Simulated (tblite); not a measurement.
# GFN2-xTB run of C2H6F2Sn (dimethyltin fluoride)

What is the electronic atomisation energy of C2H6F2Sn (dimethyltin fluoride) at GFN2-xTB? Input form: a Python script.

The calculation is run with tblite 0.8.0.

20 further runs of the same task are left out: 20 set aside as unsound or not needed.

## 1. Starting point

C2H6F2Sn has 11 atoms, charge 0, and is taken as a singlet. SMILES: `[CH3][Sn]([CH3])([F])[F]`. The coordinates come from a PBE0-D4/def2-TZVP relaxation.

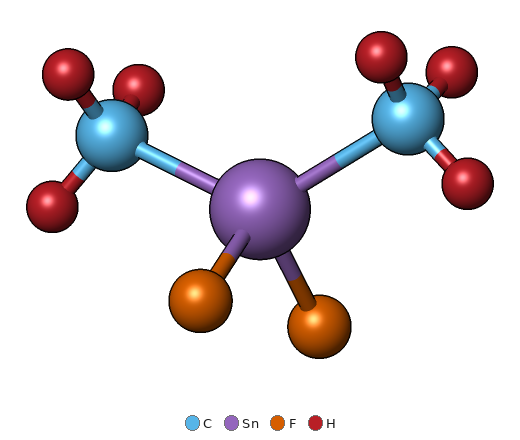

The structure, seen from a chosen angle (carbon blue, tin purple, fluorine orange, hydrogen red).

## 2. Energy and gradient at GFN2-xTB

The input, job.py:

```python
import json
import numpy as np
from tblite.interface import Calculator

symbols = ["C", "Sn", "C", "F", "F", "H", "H", "H", "H", "H", "H"]
numbers = np.array([6, 50, 6, 9, 9, 1, 1, 1, 1, 1, 1])
positions = np.array([  # bohr
    [-3.446294, 1.003067, 0.608303],
    [0.132281, 0.240751, -0.996075],
    [3.295871, -1.380823, 0.827511],
    [-0.493219, -1.799019, -3.935544],
    [1.286715, 3.374673, -2.423574],
    [-4.303095, -0.744174, 1.280478],
    [-3.248817, 2.328898, 2.171106],
    [-4.628884, 1.833790, -0.857936],
    [4.822581, -1.499120, -0.548399],
    [2.827030, -3.267714, 1.504411],
    [3.879797, -0.198043, 2.408267],
])

calc = Calculator("GFN2-xTB", numbers, positions, charge=0, uhf=0)
calc.set("verbosity", 0)
calc.set("accuracy", 0.1)
calc.add("spin-polarization", 1.0)
sp = calc.singlepoint()

print(f"E(total): {sp.get('energy') * 2625.4996:.8f} kJ/mol")
eps = np.atleast_2d(sp.get("orbital-energies")) * 27.211386
occ = np.atleast_2d(sp.get("orbital-occupations"))
filled = occ.sum(axis=0) if eps.shape[0] == 1 else occ[0]
homo = np.nonzero(filled > 0.5)[0].max()
print("  MO   occupation   energy/eV")
for i in range(max(0, homo - 4), min(eps.shape[1], homo + 5)):
    print(f"{i + 1:4d} {filled[i]:10.4f} {eps[0, i]:12.4f}")
mu = sp.get("dipole") * 2.541746
print(f"|mu|: {np.linalg.norm(mu):.4f} D, components " + " ".join(f"{c:.4f}" for c in mu))
q = sp.get("charges")
g = sp.get("gradient")
print("atom     charge      dE/dx        dE/dy        dE/dz   (Eh/bohr)")
for i, s in enumerate(symbols):
    print(f"{s:<2}{i + 1:<3} {q[i]:9.4f} {g[i, 0]:12.7f} {g[i, 1]:12.7f} {g[i, 2]:12.7f}")
print(f"gradient norm {np.linalg.norm(g):.6f} Eh/bohr")
out = {k: np.asarray(sp.get(k)).tolist() for k in ("energy", "gradient", "charges", "dipole", "orbital-energies", "orbital-occupations")}
out.update(symbols=symbols, positions=(positions * 0.529177210903).tolist())
json.dump(out, open("results.json", "w"))
```

Launch:

```console
$ python job.py
```

Output:

```text
E(total): -49683.49874182 kJ/mol
  MO   occupation   energy/eV
  12     1.0000     -12.8537
  13     1.0000     -12.5901
  14     1.0000     -12.4572
  15     1.0000     -12.3460
  16     1.0000     -11.7967
  17     0.0000      -6.8482
  18     0.0000      -2.6629
  19     0.0000      -2.0748
  20     0.0000      -1.4708
|mu|: 5.8856 D, components -0.6871 -1.4204 5.6702
atom     charge      dE/dx        dE/dy        dE/dz   (Eh/bohr)
C 1     -0.1429    0.0141457   -0.0034681   -0.0048974
Sn2      0.4472    0.0005569    0.0012312   -0.0048385
C 3     -0.1429   -0.0128112    0.0060576   -0.0057452
F 4     -0.3222    0.0014477    0.0048464    0.0082231
F 5     -0.3221   -0.0029841   -0.0080322    0.0044637
H 6      0.0742   -0.0011070   -0.0022068    0.0010839
H 7      0.0742    0.0001968    0.0015937    0.0021977
H 8      0.0930    0.0002998    0.0004477   -0.0018906
H 9      0.0930    0.0001332    0.0005110   -0.0018661
H 10     0.0743   -0.0005879   -0.0023656    0.0010763
H 11     0.0742    0.0007102    0.0013850    0.0021932
gradient norm 0.026802 Eh/bohr
```

It took 0.33 s on 1 thread of Intel Xeon at 2.50GHz (Skylake/Cascade Lake), shared host.

## 3. The C atom: a single-point energy at GFN2-xTB

The input, molecule.xyz:

```xyz
1
start geometry
C      0.000000     0.000000     0.000000
```

The input, run.py:

```python
import json
import numpy as np
from tblite.interface import Calculator
from tblite.interface import symbols_to_numbers

symbols = list(map(str, np.loadtxt("molecule.xyz", skiprows=2, usecols=0, dtype=str, ndmin=1)))
numbers = np.array(symbols_to_numbers(symbols))
positions = np.loadtxt("molecule.xyz", skiprows=2, usecols=(1, 2, 3), ndmin=2) / 0.529177210903

xtb = Calculator("GFN2-xTB", numbers, positions, charge=0, uhf=2)
xtb.set("verbosity", 0)
xtb.set("accuracy", 0.1)
xtb.add("spin-polarization", 1.0)
sp = xtb.singlepoint()

print(f"total energy: {sp.get('energy') * 2625.4996:.8f} kJ/mol")
eps = np.atleast_2d(sp.get("orbital-energies")) * 27.211386
occ = np.atleast_2d(sp.get("orbital-occupations"))
filled = occ.sum(axis=0) if eps.shape[0] == 1 else occ[0]
homo = np.nonzero(filled > 0.5)[0].max()
print("  MO   occupation   energy/eV")
for i in range(max(0, homo - 4), min(eps.shape[1], homo + 5)):
    print(f"{i + 1:4d} {filled[i]:10.4f} {eps[0, i]:12.4f}")
mu = sp.get("dipole") * 2.541746
print(f"|mu|: {np.linalg.norm(mu):.4f} D, components " + " ".join(f"{c:.4f}" for c in mu))
q = sp.get("charges")
print("Charges:", " ".join(f"{s}{i + 1}={c:+.4f}" for i, (s, c) in enumerate(zip(symbols, q))))
out = {k: np.asarray(sp.get(k)).tolist() for k in ("energy", "gradient", "charges", "dipole", "orbital-energies", "orbital-occupations")}
out.update(symbols=symbols, positions=(positions * 0.529177210903).tolist())
json.dump(out, open("results.json", "w"))
```

Run the same way, it converges to -1.83865 Eh (log not shown).

## 4. The F atom: a single-point energy at GFN2-xTB

The input, geom.xyz:

```xyz
1

F      0.000000     0.000000     0.000000
```

The input, script.py:

```python
# GFN2-xTB single point
import json
import numpy as np
from tblite.interface import Calculator
from tblite.interface import symbols_to_numbers

symbols = list(map(str, np.loadtxt("geom.xyz", skiprows=2, usecols=0, dtype=str, ndmin=1)))
numbers = np.array(symbols_to_numbers(symbols))
positions = np.loadtxt("geom.xyz", skiprows=2, usecols=(1, 2, 3), ndmin=2) / 0.52917721

tb = Calculator("GFN2-xTB", numbers, positions, charge=0, uhf=1)
tb.set("verbosity", 0)
tb.set("accuracy", 0.1)
tb.add("spin-polarization", 1.0)
sp = tb.singlepoint()

print(f"total energy: {sp.get('energy') * 627.5095:.8f} kcal/mol")
eps = np.atleast_2d(sp.get("orbital-energies")) * 27.211386
occ = np.atleast_2d(sp.get("orbital-occupations"))
filled = occ.sum(axis=0) if eps.shape[0] == 1 else occ[0]
homo = np.nonzero(filled > 0.5)[0].max()
print(f"HOMO {eps[0, homo]:.4f} eV")
if homo + 1 < eps.shape[1]:
    print(f"LUMO {eps[0, homo + 1]:.4f} eV, gap {eps[0, homo + 1] - eps[0, homo]:.4f} eV")
mu = sp.get("dipole") * 2.541746
print(f"|mu|: {np.linalg.norm(mu):.4f} D, components " + " ".join(f"{c:.4f}" for c in mu))
q = sp.get("charges")
print("Charges:", " ".join(f"{s}{i + 1}={c:+.4f}" for i, (s, c) in enumerate(zip(symbols, q))))
out = {k: np.asarray(sp.get(k)).tolist() for k in ("energy", "gradient", "charges", "dipole", "orbital-energies", "orbital-occupations")}
out.update(symbols=symbols, positions=(positions * 0.529177210903).tolist())
json.dump(out, open("results.json", "w"))
```

Run the same way, it converges to -4.63430 Eh (log not shown).

## 5. The H atom: a single-point energy at GFN2-xTB

The input, start.xyz:

```xyz
1

H      0.000000     0.000000     0.000000
```

The input, script.py:

```python
import json
import numpy as np
from tblite.interface import Calculator
from tblite.interface import symbols_to_numbers

symbols = list(map(str, np.loadtxt("start.xyz", skiprows=2, usecols=0, dtype=str, ndmin=1)))
numbers = np.array(symbols_to_numbers(symbols))
positions = np.loadtxt("start.xyz", skiprows=2, usecols=(1, 2, 3), ndmin=2) / 0.5291772

tb = Calculator("GFN2-xTB", numbers, positions, charge=0, uhf=1)
tb.set("accuracy", 0.1)
tb.add("spin-polarization", 1.0)
res = tb.singlepoint()

print(f"E(total): {res.get('energy'):.8f} Eh")
eps = np.atleast_2d(res.get("orbital-energies")) * 27.211386
occ = np.atleast_2d(res.get("orbital-occupations"))
filled = occ.sum(axis=0) if eps.shape[0] == 1 else occ[0]
homo = np.nonzero(filled > 0.5)[0].max()
print("  MO   occupation   energy/eV")
for i in range(max(0, homo - 4), min(eps.shape[1], homo + 5)):
    print(f"{i + 1:4d} {filled[i]:10.4f} {eps[0, i]:12.4f}")
mu = res.get("dipole") * 2.541746
print(f"dipole: {np.linalg.norm(mu):.4f} D, components " + " ".join(f"{c:.4f}" for c in mu))
q = res.get("charges")
print("Charges:", " ".join(f"{s}{i + 1}={c:+.4f}" for i, (s, c) in enumerate(zip(symbols, q))))
out = {k: np.asarray(res.get(k)).tolist() for k in ("energy", "gradient", "charges", "dipole", "orbital-energies", "orbital-occupations")}
out.update(symbols=symbols, positions=(positions * 0.529177210903).tolist())
json.dump(out, open("results.json", "w"))
```

Run the same way, it converges to -0.42930 Eh (log not shown).

## 6. The Sn atom: the energy at GFN2-xTB

The input, calc.py:

```python
import json
import numpy as np
from tblite.interface import Calculator

symbols = ["Sn"]
numbers = np.array([50])
positions = np.array([  # bohr
    [0.000000, 0.000000, 0.000000],
])

tb = Calculator("GFN2-xTB", numbers, positions, charge=0, uhf=2)
tb.set("verbosity", 0)
tb.set("accuracy", 0.1)
tb.add("spin-polarization", 1.0)
sp = tb.singlepoint()

print(f"Energy: {sp.get('energy') * 27.211386:.8f} eV")
eps = np.atleast_2d(sp.get("orbital-energies")) * 27.211386
occ = np.atleast_2d(sp.get("orbital-occupations"))
filled = occ.sum(axis=0) if eps.shape[0] == 1 else occ[0]
homo = np.nonzero(filled > 0.5)[0].max()
print(f"HOMO {eps[0, homo]:.4f} eV")
if homo + 1 < eps.shape[1]:
    print(f"LUMO {eps[0, homo + 1]:.4f} eV, gap {eps[0, homo + 1] - eps[0, homo]:.4f} eV")
mu = sp.get("dipole") * 2.541746
print(f"|mu|: {np.linalg.norm(mu):.4f} D, components " + " ".join(f"{c:.4f}" for c in mu))
q = sp.get("charges")
print("Charges:", " ".join(f"{s}{i + 1}={c:+.4f}" for i, (s, c) in enumerate(zip(symbols, q))))
out = {k: np.asarray(sp.get(k)).tolist() for k in ("energy", "gradient", "charges", "dipole", "orbital-energies", "orbital-occupations")}
out.update(symbols=symbols, positions=(positions * 0.529177210903).tolist())
json.dump(out, open("results.json", "w"))
```

Run the same way, it converges to -2.03443 Eh (log not shown).

## 7. Summary of results

At GFN2-xTB:

| quantity | value |
| --- | --- |
| molecule: total energy | -18.92345 Eh |
| molecule: dipole moment | 5.89 D |
| molecule: HOMO energy | -11.80 eV |
| molecule: LUMO energy | -6.85 eV |
| molecule: HOMO–LUMO gap | 4.95 eV |
| molecule: largest force on an atom | 0.790 eV/Å |
| C atom: total energy | -1.83865 Eh |
| C atom: dipole moment | 0.00 D |
| C atom: HOMO energy (as the program lists it) | -14.11 eV |
| C atom: largest force on an atom | 0.000 eV/Å |
| F atom: total energy | -4.63430 Eh |
| F atom: dipole moment | 0.00 D |
| F atom: HOMO energy (as the program lists it) | -16.56 eV |
| F atom: largest force on an atom | 0.000 eV/Å |
| H atom: total energy | -0.42930 Eh |
| H atom: dipole moment | 0.00 D |
| H atom: HOMO energy (as the program lists it) | -12.66 eV |
| H atom: largest force on an atom | 0.000 eV/Å |
| Sn atom: total energy | -2.03443 Eh |
| Sn atom: dipole moment | 0.00 D |
| Sn atom: HOMO energy (as the program lists it) | -8.00 eV |
| Sn atom: LUMO energy (as the program lists it) | -2.57 eV |
| Sn atom: largest force on an atom | 0.000 eV/Å |
| electronic atomisation energy | 37.207 eV |

**Reading.** Taking the molecule apart into free atoms costs 37.21 eV (3590 kJ/mol), before zero-point energy and without spin-orbit coupling. The largest force (molecule) is 0.79 eV/Å: the shape isn't a stationary point for this species at this level. Tight-binding and semi-empirical models aren't fitted to free atoms, so this value can be far from the true one. Mulliken charges (molecule) run from -0.32 on F4 to +0.45 on Sn2.
